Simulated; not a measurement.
**Run report: WO$_{3}$, single-point calculation**

WO$_{3}$, computed with BCCD(T)/def2-SVPD, RHF, core potentials def2-SVPD.

The geometry comes from this level: PBE0-D4/def2-TZVP.

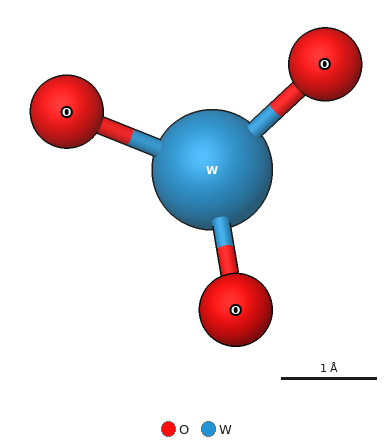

Figure 1. The structure as given in the input (ball-and-stick view, seen on its broad side). Sticks mark near contacts.

### Input
```yaml
crystal:
  periodic: [false, false, false]
  atoms:
    - {symbol: O, position_ang: [-0.237500, 0.265200, 1.555000]}
    - {symbol: W, position_ang: [-0.366400, -0.283700, -0.065200]}
    - {symbol: O, position_ang: [1.071700, -1.143300, -0.433900]}
    - {symbol: O, position_ang: [-0.412200, 1.101500, -1.076300]}
basis:
  gaussian:
    orbitals: def2-SVPD
    point_charges: [{charge: 0.5, position_ang: [2.3327, 5.2035, 2.5320]}]
scf:
  lower_state_search: standard
correlation:
  method: bccd_t
  frozen_orbitals: {O: 1, W: 0}
  diis_vectors: 5
output: {orbitals: {seedname: orbitals}}
```

Run on 1 thread of Arm Neoverse V2, 24 GiB of memory available, shared host.

Run as:
```bash
dft run job.yaml --threads 1 --pin off --max-ram 2610MiB --events-out events.jsonl --progress --plain --runs-dir runs
```

### Log
```
Functional definition: HF
  name "HF"
  exchange = exact_x
  correlation = 0
983 factors; integrals over basis functions are off by at most 4.8e-4 eV
mean field evaluation 1: about -7895.8547 eV, gradient 9.1e1 eV
mean field evaluation 2: about -7896.1741 eV, gradient 9.2e1 eV
mean field evaluation 4: about -7912.7029 eV, gradient 5.5e0 eV
mean field evaluation 8: about -7912.8849 eV, gradient 8.8e-1 eV
mean field evaluation 16: about -7912.8932 eV, gradient 2.4e-6 eV
mean field evaluation 32: about -7893.7407 eV, gradient 5.6e1 eV
mean field evaluation 64: about -7902.2508 eV, gradient 1.7e0 eV
mean field evaluation 96: about -7887.1200 eV, gradient 8.5e1 eV
mean field -7912.89324133 eV, -290.7934630671 hartree, gradient 2.8e-6 eV, S^2 0.000000; 0 other end points of the search recorded, 0 dependent functions left out
3 core orbitals not correlated: weight in the atoms' cores, before any rotation towards them, 1.000 or more for the frozen orbitals, at most 0.000 for the correlated occupied ones
reference -7912.89324133 eV, -290.7934630671 hartree; 16, 16 occupied and 85, 85 virtual orbitals, 983 factors
second order -27.79489886 eV of doubles, -0.00000000 eV of singles
cycle   1  -22.01310858 eV  change     5.8e0 eV  update   3.3e-1
cycle   2  -24.74901201 eV  change    -2.7e0 eV  update   3.1e-1
cycle   3  -25.25339838 eV  change   -5.0e-1 eV  update   5.3e-2
cycle   4  -25.22293815 eV  change    3.0e-2 eV  update   3.0e-2
cycle   5  -25.20457393 eV  change    1.8e-2 eV  update   9.3e-3
cycle   6  -25.21039100 eV  change   -5.8e-3 eV  update   5.4e-3
cycle   7  -25.21432174 eV  change   -3.9e-3 eV  update   4.1e-3
cycle   8  -25.20471441 eV  change    9.6e-3 eV  update   1.9e-3
cycle   9  -25.20405912 eV  change    6.6e-4 eV  update   1.3e-3
cycle  10  -25.20772091 eV  change   -3.7e-3 eV  update   6.6e-4
cycle  11  -25.20577430 eV  change    1.9e-3 eV  update   3.3e-4
cycle  12  -25.20561314 eV  change    1.6e-4 eV  update   2.5e-4
cycle  13  -25.20653927 eV  change   -9.3e-4 eV  update   7.8e-5
cycle  14  -25.20641348 eV  change    1.3e-4 eV  update   5.8e-5
cycle  15  -25.20632092 eV  change    9.3e-5 eV  update   2.1e-5
cycle  16  -25.20631817 eV  change    2.8e-6 eV  update   1.4e-5
perturbative correction -1.90808629 eV, -0.0701208777 hartree
Total energy: -7940.00764579 eV, -291.7898990521 hartree
```

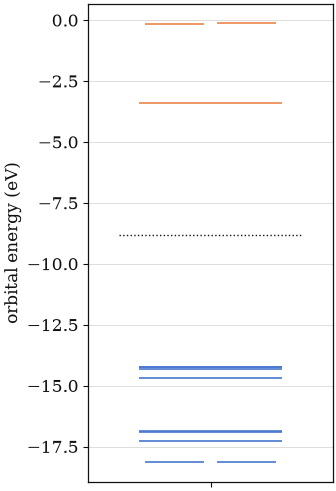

Figure 2. Orbital energies near the frontier (SCF reference); the dotted line parts filled from empty levels, and levels within 0.02 eV of each other stand side by side. Highest filled −14.22 eV, lowest empty −3.39 eV, 10.83 eV apart.

### Results in brief

- outcome: converged
- total energy: −291.789899 hartree
- SCF energy: −290.793463 hartree
- MP2 energy: −291.814907 hartree
- correlation energy: −0.996436 hartree
- (T) correction: −0.070121 hartree
- basis functions: 104
- T1 diagnostic: 0.026
- SCF solution under orbital rotations: stable
- HOMO of the SCF reference: −14.22 eV
- LUMO of the SCF reference: −3.39 eV
- wall time: 31 s
- peak memory: 0.68 GiB
